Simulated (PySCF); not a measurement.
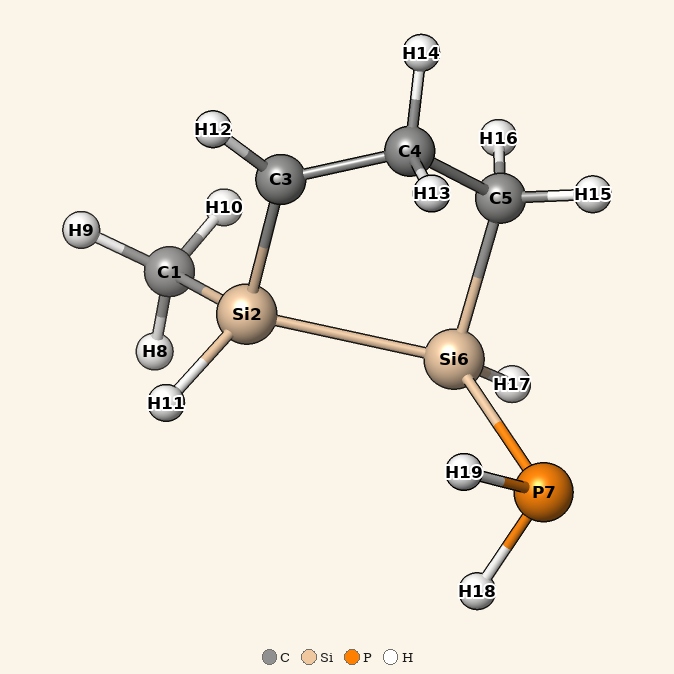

State: neutral, doublet. The geometry was computed by an optimisation with GFN2-xTB. No frequency run is at hand to confirm it as a minimum. Method: UKS B3LYP, pcH-1 on C H P Si, non-relativistic (PySCF 2.14.0).

Give the isotropic hyperfine couplings (Fermi-contact term alone) of C1, Si2, C3, C4, C5, Si6, P7, H8, H9, H10, H11, H12, H13, H14, H15, H16, H17, H18, H19.

```csv
atom,isotope,a_iso (MHz)
C1,13C,39.3
Si2,29Si,43.6
C3,13C,86.9
C4,13C,−29.8
C5,13C,12.1
Si6,29Si,3.9
P7,31P,0.7
H8,1H,5.6
H9,1H,−1.9
H10,1H,−2.3
H11,1H,49.0
H12,1H,−53.7
H13,1H,157.6
H14,1H,63.6
H15,1H,−0.2
H16,1H,−2.4
H17,1H,2.4
H18,1H,−0.1
H19,1H,−0.1
```

The geometry is semi-empirical. Around P, Si such bond lengths and angles can be off by a tenth of an ångström or more and by several degrees, and values that hang on the shape move with them.

Run time: the PySCF run behind this (19 atoms in its input) took 2.3 min (wall time) on one thread of Arm Neoverse V1, with a peak memory of 1.2 GiB. The host was shared, so the time is rough.
